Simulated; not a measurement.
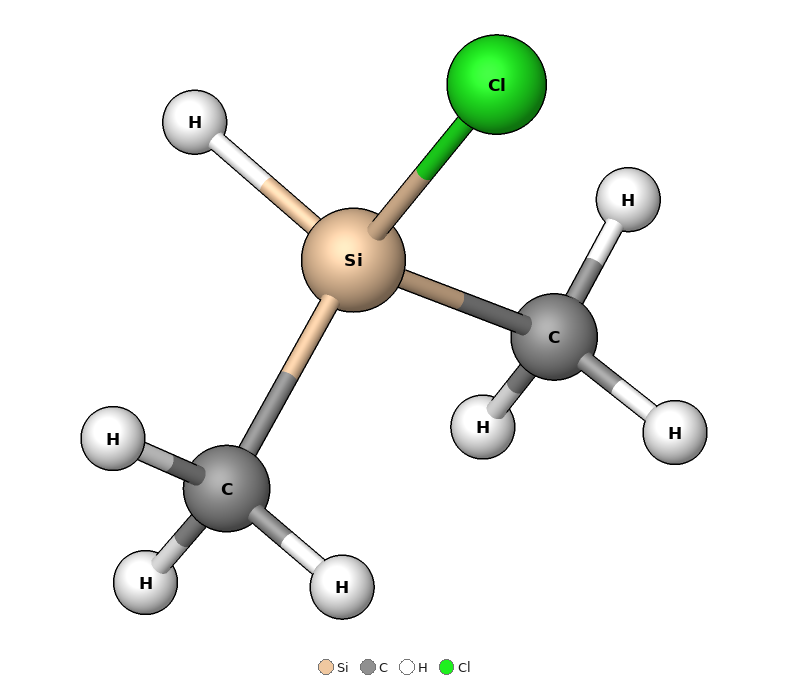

Harmonic vibrations computed with RKS PBE0-D4/def2-TZVP at a stationary point of the same level.

Minimum or transition state?

A minimum: no imaginary frequency, and the lowest mode lies at 154 cm⁻¹.

How many vibrational modes are there, and where do they lie?

27 modes: 154, 167, 191, 194, 242, 507, 622, 672, 706, 723, 784, 859, 891, 911, 1275, 1280, 1439, 1442, 1447, 1455, 2220, 3049, 3050, 3132, 3134, 3145, 3145 cm⁻¹.

Time and hardware: the PBE0-D4/def2-TZVP vibrational analysis behind this (11 atoms in its input) took 2.7 min of wall time on 8 threads of Intel Xeon at 2.5 GHz. The host was shared, so the time is rough. The program was a development build.
